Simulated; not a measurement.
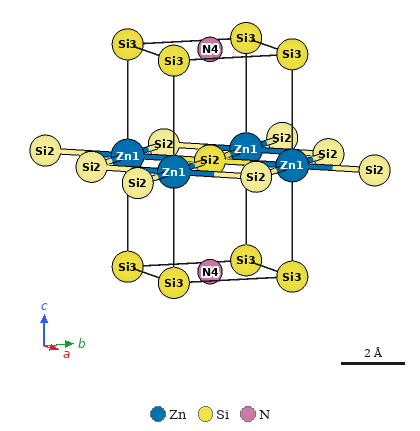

*The structure as given in the input (ball-and-stick view of the cell of the calculation, seen slightly off an axis; neighbours outside the cell are drawn fainter; atoms are numbered from 1 in the order of the input).*

# Geometry relaxation, with input and output: ZnSi2N (part 1 of 2)

System: ZnSi2N (4 atoms in the cell).
Method: DFT PBE, scalar-relativistic, plane waves, PAW, spin-polarised.

The structure was made by a generator, so it may or may not be a known phase. Figures and captions count atoms from 1; the log counts them from 0 in places.

Input file
```yaml
crystal:
  lattice:
    - [4.04197284, 0.0, 0.0]
    - [0.0, 4.04197284, 0.0]
    - [0.0, 0.0, 7.13675246]
  atoms:
    - { symbol: Zn, position: [0.0, 0.0, 0.5] }
    - { symbol: Si, position: [0.5, 0.5, 0.5] }
    - { symbol: Si, position: [0.0, 0.0, 0.0] }
    - { symbol: "N", position: [0.5, 0.5, 0.0], spin: 1.0 }
basis:
  ecutwfc: 420
kpoints:
  mp_grid: { grid: [4, 4, 4] }
hamiltonian:
  xc: pbe
scf:
  occupations: { method: gaussian, width: 0.1 }
  lower_state_search: "off"
output:
  forces: true
  stress: true
  eigenvalues: true
  populations: true
magnetization:
  spin_polarized: true
relax:
  adjacent_minimum: "off"
  f_tol: 0.04
  max_steps: 70
  cell: { stress_tol: 0.4 }
```

Run on 1 thread of Intel Xeon @ 2.70GHz, 189 GiB of memory available, shared host.

Launched with:
```bash
dft run input.yaml --threads 1 --pin off --max-ram 2560MiB --backend cpu --events-out ev --progress --plain --runs-dir out
```

What the program printed
```
Engine: dft, x86_64-unknown-linux-gnu
Pseudopotentials: kind: paw
Pseudopotential: Zn, paw, valence charge 12, recommended cutoff 420 eV (normal), Zn.paw
Pseudopotential: Si, paw, valence charge 4, recommended cutoff 420 eV (normal), Si.paw
Pseudopotential: N, paw, valence charge 5, recommended cutoff 420 eV (normal), N.paw
Functional definition: PBE
  parameter kappa = 0.804
  parameter beta = 0.06672455060314922
  exchange = pbe_x(kappa = kappa, mu = beta*pi^2/3)
  correlation = pbe_c(beta = beta)
Crystal: 4 atoms, lattice volume = 116.597 Å³
Basis set: ecut = 420 eV, 2311 PW (Γ), exchange–correlation on 60×60×96 points (8 copies of the dense FFT grid, shifted against one another)
Bands: 17, of which v1, the nominal top of the filled ones, is band 13 counted from 1 (12 counted from 0)
Symmetry: 16 space group operations
Space group: P4/mmm (ITA 123), of the structure as read, at distance tolerance 4.9e-5 Å
Magnetic group: BNS 123.339 (UNI 999), of the structure as read, at distance tolerance 4.9e-5 Å
k-points: 18 of 64
Non-local potential: Zn, projectors of the file, l = 0: 2, l = 1: 2, l = 2: 3, l = 3: 1
Non-local potential: Si, projectors of the file, l = 0: 2, l = 1: 2, l = 2: 2
Non-local potential: N, projectors of the file, l = 0: 2, l = 1: 2, l = 2: 1
PAW form: soft (Blöchl's): semilocal exchange-correlation on the pseudo side does not see the compensation charge
PAW one-centre angular grid: Zn, 590 points (default); XC on 64 Gauss nodes
PAW one-centre angular grid: Si, 110 points (default); XC on 64 Gauss nodes
PAW one-centre angular grid: N, 110 points (default); XC on 64 Gauss nodes
Starting moments: Σ|m| = 1 μB on 1 of 4 sites
Initial wavefunctions: pseudopotential atomic-orbital guess
Functional: x = pbe(κ = 0.804, μ = 0.2195149727645171), c = pbe(β = 0.06672455060314922)
SCF iter   1: F=—  HF=-4969.196345 eV  |F-HF|=—  |Δ(HF+E_count)|=         —  Δρ=4.70e-2 (↑4.70e-2 ↓4.51e-2)  dr2=3.69e1  dr2_m=8.02e-3  M=1.109 μB ∫|m|=1.214 μB  β_m=1.00  ethr=3.10e-3  ⟨swp⟩=5.6  Hψ=3323  notcnv=0
preconditioner: auto → Kerker (q_TF=auto, 2.111 Å⁻¹)  [metal: Δε(μ)=0.010 eV  Ē_g=8.347 eV  σ=0.100 eV  W_gap=0.06  n_scr=16 (ndim 8)  ℏωp=17.2 eV  f_vac=0.000  D(μ)=3.65/eV (n_scr^D=36)]
spin=Collinear: Kerker preconditioning applied to the charge; magnetization (m = ρ↑ − ρ↓) channel mixes plain (no charge-response kernel on spin).
SCF iter   2: F=—  HF=-4966.990983 eV  |F-HF|=—  |Δ(HF+E_count)|=    2.21e0  Δρ=2.99e-2 (↑2.67e-2 ↓2.99e-2)  dr2=6.40e0  dr2_m=1.89e-2  M=0.519 μB ∫|m|=0.936 μB  β_m=0.30  ethr=3.10e-3  ⟨swp⟩=2.8  Hψ=1563  notcnv=0  defer=9
SCF iter   3: F=—  HF=-4966.446109 eV  |F-HF|=—  |Δ(HF+E_count)|=   5.45e-1  Δρ=1.76e-2 (↑1.16e-2 ↓1.76e-2)  dr2=5.07e0  dr2_m=2.73e-2  M=0.928 μB ∫|m|=1.265 μB  β_m=1.00  ethr=3.10e-3  ⟨swp⟩=2.4  Hψ=1497  notcnv=0  defer=7
SCF iter   4: F=—  HF=-4966.022471 eV  |F-HF|=—  |Δ(HF+E_count)|=   4.24e-1  Δρ=7.79e-3 (↑7.79e-3 ↓6.41e-3)  dr2=3.27e-1  dr2_m=7.77e-3  M=0.694 μB ∫|m|=1.323 μB  β_m=0.30  ethr=3.10e-3  ⟨swp⟩=3.5  Hψ=1331  notcnv=0  defer=3
SCF iter   5: F=—  HF=-4966.001823 eV  |F-HF|=—  |Δ(HF+E_count)|=   2.06e-2  Δρ=4.53e-3 (↑2.87e-3 ↓4.53e-3)  dr2=7.35e-2  dr2_m=4.45e-3  M=0.624 μB ∫|m|=1.434 μB  β_m=1.00  ethr=1.31e-3  ⟨swp⟩=3.0  Hψ=1420  notcnv=0  defer=5
SCF iter   6: F=—  HF=-4966.015781 eV  |F-HF|=—  |Δ(HF+E_count)|=   1.40e-2  Δρ=2.52e-3 (↑1.56e-3 ↓2.52e-3)  dr2=2.55e-2  dr2_m=2.53e-3  M=0.526 μB ∫|m|=1.599 μB  β_m=1.00  ethr=2.94e-4  ⟨swp⟩=1.6  Hψ=683  notcnv=0  defer=5
SCF iter   7: F=—  HF=-4966.022506 eV  |F-HF|=—  |Δ(HF+E_count)|=   6.72e-3  Δρ=2.21e-3 (↑9.27e-4 ↓2.21e-3)  dr2=1.42e-2  dr2_m=1.88e-3  M=0.455 μB ∫|m|=1.740 μB  β_m=1.00  ethr=1.02e-4  ⟨swp⟩=1.7  Hψ=823  notcnv=0  defer=5
SCF iter   8: F=—  HF=-4966.028017 eV  |F-HF|=—  |Δ(HF+E_count)|=   5.51e-3  Δρ=1.76e-3 (↑1.76e-3 ↓9.21e-4)  dr2=5.14e-3  dr2_m=1.47e-3  M=0.406 μB ∫|m|=1.847 μB  β_m=1.00  ethr=5.68e-5  ⟨swp⟩=1.6  Hψ=933  notcnv=0  defer=5
SCF iter   9: F=—  HF=-4966.031160 eV  |F-HF|=—  |Δ(HF+E_count)|=   3.14e-3  Δρ=1.01e-3 (↑9.78e-4 ↓1.01e-3)  dr2=8.48e-4  dr2_m=9.63e-4  M=0.362 μB ∫|m|=1.937 μB  β_m=1.00  ethr=2.05e-5  ⟨swp⟩=2.2  Hψ=951  notcnv=0  defer=5
SCF iter  10: F=—  HF=-4966.034289 eV  |F-HF|=—  |Δ(HF+E_count)|=   3.13e-3  Δρ=8.48e-4 (↑6.39e-4 ↓8.48e-4)  dr2=8.39e-4  dr2_m=5.03e-4  M=0.337 μB ∫|m|=2.001 μB  β_m=1.00  ethr=3.39e-6  ⟨swp⟩=2.0  Hψ=1059  notcnv=0  defer=5
SCF iter  11: F=—  HF=-4966.035716 eV  |F-HF|=—  |Δ(HF+E_count)|=   1.43e-3  Δρ=7.88e-4 (↑2.66e-4 ↓7.88e-4)  dr2=9.29e-4  dr2_m=2.72e-4  M=0.324 μB ∫|m|=2.046 μB  β_m=1.00  ethr=3.36e-6  ⟨swp⟩=2.1  Hψ=1058  notcnv=0  defer=5
SCF iter  12: F=—  HF=-4966.036718 eV  |F-HF|=—  |Δ(HF+E_count)|=   1.00e-3  Δρ=7.57e-4 (↑1.57e-4 ↓7.57e-4)  dr2=1.54e-3  dr2_m=1.60e-4  M=0.317 μB ∫|m|=2.077 μB  β_m=0.30  ethr=3.36e-6  ⟨swp⟩=2.0  Hψ=780  notcnv=0  defer=5
Mixer restart at iter 12: flushing history
spin-set hold released at iteration 12 (site moments contracting): the magnetisation degrees of freedom join the quasi-Newton model from the next iteration; the mixer history was flushed
SCF iter  13: F=—  HF=-4966.037123 eV  |F-HF|=—  |Δ(HF+E_count)|=   4.06e-4  Δρ=4.54e-4 (↑4.54e-4 ↓4.25e-4)  dr2=3.04e-4  dr2_m=1.60e-4  M=0.320 μB ∫|m|=2.080 μB  β_m=0.50  ethr=3.36e-6  ⟨swp⟩=1.9  Hψ=681  notcnv=0  defer=5
SCF iter  14: F=—  HF=-4966.037680 eV  |F-HF|=—  |Δ(HF+E_count)|=   5.57e-4  Δρ=5.60e-4 (↑1.69e-4 ↓5.60e-4)  dr2=6.42e-4  dr2_m=1.28e-4  M=0.320 μB ∫|m|=2.096 μB  β_m=0.63  ethr=1.22e-6  ⟨swp⟩=2.0  Hψ=819  notcnv=0  defer=5
SCF iter  15: F=—  HF=-4966.037958 eV  |F-HF|=—  |Δ(HF+E_count)|=   2.78e-4  Δρ=2.66e-4 (↑2.28e-4 ↓2.66e-4)  dr2=7.08e-5  dr2_m=6.09e-5  M=0.324 μB ∫|m|=2.118 μB  β_m=0.82  ethr=1.22e-6  ⟨swp⟩=2.0  Hψ=1053  notcnv=0  defer=5
SCF iter  16: F=—  HF=-4966.038097 eV  |F-HF|=—  |Δ(HF+E_count)|=   1.39e-4  Δρ=1.11e-4 (↑1.06e-4 ↓1.11e-4)  dr2=3.47e-5  dr2_m=1.66e-6  M=0.328 μB ∫|m|=2.140 μB  β_m=0.64  ethr=2.83e-7  ⟨swp⟩=2.0  Hψ=1085  notcnv=0  defer=5
SCF iter  17: F=—  HF=-4966.038084 eV  |F-HF|=—  |Δ(HF+E_count)|=   1.29e-5  Δρ=2.87e-5 (↑2.30e-5 ↓2.87e-5)  dr2=4.63e-6  dr2_m=4.87e-7  M=0.329 μB ∫|m|=2.143 μB  β_m=0.82  ethr=1.39e-7  ⟨swp⟩=2.2  Hψ=945  notcnv=0  defer=5
SCF iter  18: F=—  HF=-4966.038086 eV  |F-HF|=—  |Δ(HF+E_count)|=   1.28e-6  Δρ=1.51e-5 (↑1.20e-5 ↓1.51e-5)  dr2=1.58e-6  dr2_m=9.63e-8  M=0.330 μB ∫|m|=2.144 μB  β_m=0.91  ethr=1.85e-8  ⟨swp⟩=2.4  Hψ=1081  notcnv=0  defer=5
SCF iter  19: F=—  HF=-4966.038086 eV  |F-HF|=—  |Δ(HF+E_count)|=   4.94e-7  Δρ=4.75e-6 (↑4.72e-6 ↓4.75e-6)  dr2=1.02e-7  dr2_m=1.17e-8  M=0.331 μB ∫|m|=2.143 μB  β_m=0.96  ethr=6.31e-9  ⟨swp⟩=2.2  Hψ=1026  notcnv=0  defer=5
SCF iter  20: F=-4966.038086 eV  HF=-4966.038086 eV  |F-HF|=1.09e-10  |Δ(HF+E_count)|=   7.63e-8  Δρ=7.06e-7 (↑7.03e-7 ↓7.06e-7)  dr2=3.02e-9  dr2_m=3.16e-10  M=0.331 μB ∫|m|=2.143 μB  ethr=4.00e-10  ⟨swp⟩=5.1  Hψ=2410  notcnv=0
the search or the solves at the SCF's close seem to have found levels that the self-consistency loop had missed (the run counts 1). By its estimate they hold under 1e-12 electrons; where the run keeps them, the occupations were computed again with them
SCF 1 converged in 20 iterations: F = -4966.038086 eV  dr2 = 3.02e-9
  greatest PAW one-centre occupation: 0.985 electrons in one spin orbital (limit 2), on the Zn atom at site 0 (counted from 0), in its partial waves of l = 2
relax step   1: F+E_penalty+E_count = -4966.03808628 eV  Δ(F+E_penalty+E_count) = +0.000e0 eV  max|allowed force component| = 3.414e-30 eV/Å  Δτ_max = 0.0000 Å  P = -12.129 GPa  Ω = 116.597 Å³  (20 SCF iters, dr2 threshold 1.00e-7 eV, accepted)
Crystal: 4 atoms, lattice volume = 102.758 Å³
Basis set: ecut = 420 eV, 2031 PW (Γ), exchange–correlation on 60×60×96 points (8 copies of the dense FFT grid, shifted against one another)
Initial density: handed on by an earlier stage of this run
Starting moments: Σ|m| = 1 μB on 1 of 4 sites; this step starts from the density that it was given
Initial wavefunctions: those handed on with the density
iter 1 solved again at ethr=9.95e-4 eV; its pass at ethr=3.10e-3 eV (dr2=2.49e-1 eV) is discarded
SCF iter   1: F=—  HF=-4967.257028 eV  |F-HF|=—  |Δ(HF+E_count)|=         —  Δρ=6.91e-3 (↑6.91e-3 ↓2.71e-3)  dr2=2.48e-1  dr2_m=1.35e-2  M=0.342 μB ∫|m|=1.787 μB  β_m=0.30  ethr=9.95e-4  ⟨swp⟩=1.0  Hψ=4182  notcnv=0
preconditioner: auto → Kerker (q_TF=auto, 2.156 Å⁻¹)  [metal: Δε(μ)=0.028 eV  Ē_g=7.313 eV  σ=0.100 eV  W_gap=0.16  n_scr=16 (ndim 8)  ℏωp=18.3 eV  f_vac=0.000  D(μ)=2.98/eV (n_scr^D=16)]
spin=Collinear: Kerker preconditioning applied to the charge; magnetization (m = ρ↑ − ρ↓) channel mixes plain (no charge-response kernel on spin).
SCF iter   2: F=—  HF=-4967.243291 eV  |F-HF|=—  |Δ(HF+E_count)|=   1.37e-2  Δρ=4.31e-3 (↑2.33e-3 ↓4.31e-3)  dr2=7.68e-2  dr2_m=7.68e-3  M=0.386 μB ∫|m|=1.726 μB  β_m=0.37  ethr=9.92e-4  ⟨swp⟩=1.5  Hψ=656  notcnv=0
SCF iter   3: F=—  HF=-4967.239185 eV  |F-HF|=—  |Δ(HF+E_count)|=   4.11e-3  Δρ=4.03e-3 (↑4.03e-3 ↓2.10e-3)  dr2=5.66e-2  dr2_m=7.44e-3  M=0.338 μB ∫|m|=1.687 μB  β_m=0.13  ethr=3.07e-4  ⟨swp⟩=1.2  Hψ=778  notcnv=0
SCF iter   4: F=—  HF=-4967.237903 eV  |F-HF|=—  |Δ(HF+E_count)|=   1.28e-3  Δρ=3.58e-3 (↑2.33e-3 ↓3.58e-3)  dr2=1.81e-2  dr2_m=7.47e-3  M=0.317 μB ∫|m|=1.618 μB  β_m=0.40  ethr=2.26e-4  ⟨swp⟩=1.0  Hψ=706  notcnv=0
SCF iter   5: F=—  HF=-4967.244374 eV  |F-HF|=—  |Δ(HF+E_count)|=   6.47e-3  Δρ=3.81e-3 (↑2.57e-3 ↓3.81e-3)  dr2=5.38e-3  dr2_m=9.35e-3  M=0.219 μB ∫|m|=1.464 μB  β_m=0.41  ethr=7.23e-5  ⟨swp⟩=1.9  Hψ=766  notcnv=0
SCF iter   6: F=—  HF=-4967.256307 eV  |F-HF|=—  |Δ(HF+E_count)|=   1.19e-2  Δρ=3.77e-3 (↑1.88e-3 ↓3.77e-3)  dr2=9.74e-3  dr2_m=7.33e-3  M=0.140 μB ∫|m|=1.309 μB  β_m=0.14  ethr=2.15e-5  ⟨swp⟩=2.1  Hψ=1154  notcnv=0
SCF iter   7: F=—  HF=-4967.264084 eV  |F-HF|=—  |Δ(HF+E_count)|=   7.78e-3  Δρ=2.30e-3 (↑1.55e-3 ↓2.30e-3)  dr2=5.48e-3  dr2_m=2.87e-3  M=0.112 μB ∫|m|=1.187 μB  β_m=0.18  ethr=2.15e-5  ⟨swp⟩=2.0  Hψ=1100  notcnv=0  defer=1
SCF iter   8: F=—  HF=-4967.262612 eV  |F-HF|=—  |Δ(HF+E_count)|=   1.47e-3  Δρ=2.95e-3 (↑2.95e-3 ↓2.20e-3)  dr2=4.82e-3  dr2_m=5.80e-3  M=0.049 μB ∫|m|=0.935 μB  β_m=0.58  ethr=2.15e-5  ⟨swp⟩=2.0  Hψ=1163  notcnv=0  defer=2
SCF iter   9: F=—  HF=-4967.266348 eV  |F-HF|=—  |Δ(HF+E_count)|=   3.74e-3  Δρ=2.04e-3 (↑1.64e-3 ↓2.04e-3)  dr2=3.54e-4  dr2_m=3.14e-3  M=0.062 μB ∫|m|=0.949 μB  β_m=0.79  ethr=1.93e-5  ⟨swp⟩=2.0  Hψ=1147  notcnv=0  defer=5
SCF iter  10: F=—  HF=-4967.269495 eV  |F-HF|=—  |Δ(HF+E_count)|=   3.15e-3  Δρ=1.64e-3 (↑1.60e-3 ↓1.64e-3)  dr2=2.82e-3  dr2_m=2.07e-3  M=0.066 μB ∫|m|=0.874 μB  β_m=0.79  ethr=1.42e-6  ⟨swp⟩=2.0  Hψ=1095  notcnv=0  defer=6
SCF iter  11: F=—  HF=-4967.273607 eV  |F-HF|=—  |Δ(HF+E_count)|=   4.11e-3  Δρ=1.14e-3 (↑5.06e-4 ↓1.14e-3)  dr2=2.13e-3  dr2_m=5.20e-4  M=0.115 μB ∫|m|=0.768 μB  β_m=0.90  ethr=1.42e-6  ⟨swp⟩=3.2  Hψ=1361  notcnv=0  defer=6
SCF iter  12: F=—  HF=-4967.274508 eV  |F-HF|=—  |Δ(HF+E_count)|=   9.01e-4  Δρ=6.96e-4 (↑5.37e-4 ↓6.96e-4)  dr2=1.05e-4  dr2_m=3.19e-4  M=0.138 μB ∫|m|=0.683 μB  β_m=0.95  ethr=1.42e-6  ⟨swp⟩=2.0  Hψ=1142  notcnv=0  defer=6
SCF iter  13: F=—  HF=-4967.275181 eV  |F-HF|=—  |Δ(HF+E_count)|=   6.74e-4  Δρ=4.26e-4 (↑2.73e-4 ↓4.26e-4)  dr2=4.28e-5  dr2_m=9.56e-5  M=0.147 μB ∫|m|=0.618 μB  β_m=0.97  ethr=4.22e-7  ⟨swp⟩=2.5  Hψ=1144  notcnv=0  defer=6
SCF iter  14: F=—  HF=-4967.275836 eV  |F-HF|=—  |Δ(HF+E_count)|=   6.54e-4  Δρ=2.75e-4 (↑2.00e-4 ↓2.75e-4)  dr2=2.21e-4  dr2_m=3.07e-5  M=0.181 μB ∫|m|=0.536 μB  β_m=0.99  ethr=1.71e-7  ⟨swp⟩=3.1  Hψ=1419  notcnv=0  defer=5
SCF iter  15: F=—  HF=-4967.276040 eV  |F-HF|=—  |Δ(HF+E_count)|=   2.04e-4  Δρ=1.31e-4 (↑1.25e-4 ↓1.31e-4)  dr2=1.75e-5  dr2_m=8.59e-6  M=0.202 μB ∫|m|=0.503 μB  β_m=0.99  ethr=1.71e-7  ⟨swp⟩=2.6  Hψ=1114  notcnv=0  defer=5
SCF iter  16: F=—  HF=-4967.276143 eV  |F-HF|=—  |Δ(HF+E_count)|=   1.03e-4  Δρ=6.33e-5 (↑6.33e-5 ↓4.05e-5)  dr2=7.75e-6  dr2_m=1.48e-6  M=0.220 μB ∫|m|=0.480 μB  β_m=0.98  ethr=6.99e-8  ⟨swp⟩=3.0  Hψ=1149  notcnv=0  defer=5
SCF iter  17: F=—  HF=-4967.276172 eV  |F-HF|=—  |Δ(HF+E_count)|=   2.93e-5  Δρ=3.33e-5 (↑1.26e-5 ↓3.33e-5)  dr2=2.53e-6  dr2_m=3.19e-7  M=0.235 μB ∫|m|=0.458 μB  β_m=0.99  ethr=3.10e-8  ⟨swp⟩=3.3  Hψ=1316  notcnv=0  defer=5
iter 18 did not close the SCF: its close was put off for a magnetic moment that had not settled (scf_convergence_deferred on its scf_iter line)
SCF iter  18: F=-4967.276172 eV  HF=-4967.276172 eV  |F-HF|=4.34e-8  |Δ(HF+E_count)|=   1.05e-7  Δρ=6.71e-6 (↑2.75e-6 ↓6.71e-6)  dr2=1.20e-7  dr2_m=1.21e-8  M=0.234 μB ∫|m|=0.460 μB  β_m=0.99  ethr=1.60e-9  ⟨swp⟩=4.5  Hψ=2988  notcnv=0
iter 19 did not close the SCF: its close was put off for a magnetic moment that had not settled (scf_convergence_deferred on its scf_iter line)
SCF iter  19: F=-4967.276172 eV  HF=-4967.276172 eV  |F-HF|=1.69e-8  |Δ(HF+E_count)|=   9.07e-8  Δρ=2.42e-6 (↑2.15e-6 ↓2.42e-6)  dr2=2.15e-8  dr2_m=9.41e-10  M=0.235 μB ∫|m|=0.459 μB  β_m=0.91  ethr=4.78e-10  ⟨swp⟩=2.4  Hψ=2299  notcnv=0
SCF iter  20: F=-4967.276172 eV  HF=-4967.276172 eV  |F-HF|=4.83e-9  |Δ(HF+E_count)|=   2.35e-9  Δρ=1.14e-6 (↑1.03e-6 ↓1.14e-6)  dr2=4.64e-9  dr2_m=1.34e-10  M=0.235 μB ∫|m|=0.459 μB  ethr=8.59e-11  ⟨swp⟩=1.9  Hψ=2000  notcnv=0
SCF 2 converged in 20 iterations: F = -4967.276172 eV  dr2 = 4.64e-9
  greatest PAW one-centre occupation: 0.984 electrons in one spin orbital (limit 2), on the Zn atom at site 0 (counted from 0), in its partial waves of l = 2
relax step   2: F+E_penalty+E_count = -4967.27617225 eV  Δ(F+E_penalty+E_count) = -1.238e0 eV  max|allowed force component| = 1.074e-29 eV/Å  Δτ_max = 0.0000 Å  P = -14.305 GPa  Ω = 102.758 Å³  energy of the carried Pulay correction = +8.441e-3 eV  (20 SCF iters, dr2 threshold 4.00e-7 eV, accepted)
[... from here on the SCF iterations and repeated set-up lines of each step are left out, up to the last step ...]
SCF 3 converged in 16 iterations: F = -4968.487497 eV  dr2 = 8.19e-10
relax step   3: F+E_penalty+E_count = -4968.48749653 eV  Δ(F+E_penalty+E_count) = -1.211e0 eV  max|allowed force component| = 2.293e-30 eV/Å  Δτ_max = 0.0000 Å  P = -14.007 GPa  Ω = 90.217 Å³  energy of the carried Pulay correction = +1.707e-2 eV  (16 SCF iters, dr2 threshold 4.00e-7 eV, accepted)
SCF 4 converged in 19 iterations: F = -4969.535361 eV  dr2 = 1.46e-10
relax step   4: F+E_penalty+E_count = -4969.53536114 eV  Δ(F+E_penalty+E_count) = -1.048e0 eV  max|allowed force component| = 9.664e-30 eV/Å  Δτ_max = 0.0000 Å  P = -11.589 GPa  Ω = 77.912 Å³  energy of the carried Pulay correction = +2.658e-2 eV  (19 SCF iters, dr2 threshold 4.00e-7 eV, accepted)
SCF 5 converged in 22 iterations: F = -4970.222912 eV  dr2 = 9.77e-11
relax step   5: F+E_penalty+E_count = -4970.22291152 eV  Δ(F+E_penalty+E_count) = -6.876e-1 eV  max|allowed force component| = 3.581e-30 eV/Å  Δτ_max = 0.0000 Å  P = -8.001 GPa  Ω = 67.180 Å³  energy of the carried Pulay correction = +3.582e-2 eV  (22 SCF iters, dr2 threshold 4.00e-7 eV, accepted)
SCF 6 converged in 15 iterations: F = -4970.585129 eV  dr2 = 5.01e-11
relax step   6: F+E_penalty+E_count = -4970.58512940 eV  Δ(F+E_penalty+E_count) = -3.622e-1 eV  max|allowed force component| = 1.208e-30 eV/Å  Δτ_max = 0.0000 Å  P = -5.241 GPa  Ω = 61.361 Å³  energy of the carried Pulay correction = +4.120e-2 eV  (15 SCF iters, accepted)
SCF 7 converged in 15 iterations: F = -4970.918093 eV  dr2 = 2.75e-10
relax step   7: F+E_penalty+E_count = -4970.91809300 eV  Δ(F+E_penalty+E_count) = -3.330e-1 eV  max|allowed force component| = 2.391e-30 eV/Å  Δτ_max = 0.0000 Å  P = -3.918 GPa  Ω = 57.632 Å³  energy of the carried Pulay correction = +4.476e-2 eV  (15 SCF iters, accepted)
SCF 8 converged in 16 iterations: F = -4971.238198 eV  dr2 = 7.23e-13
relax step   8: F+E_penalty+E_count = -4971.23819849 eV  Δ(F+E_penalty+E_count) = -3.201e-1 eV  max|allowed force component| = 2.441e-30 eV/Å  Δτ_max = 0.0000 Å  P = -2.746 GPa  Ω = 54.472 Å³  energy of the carried Pulay correction = +4.786e-2 eV  (16 SCF iters, accepted)
SCF 9 converged in 13 iterations: F = -4971.504729 eV  dr2 = 5.29e-10
```

Time and hardware: the PBE cell relaxation behind this (4 atoms in its input) needed 1.9 min (wall time) on one thread of Intel Xeon at 2.7 GHz. The machine was shared, so the time is rough. The program was a development build.
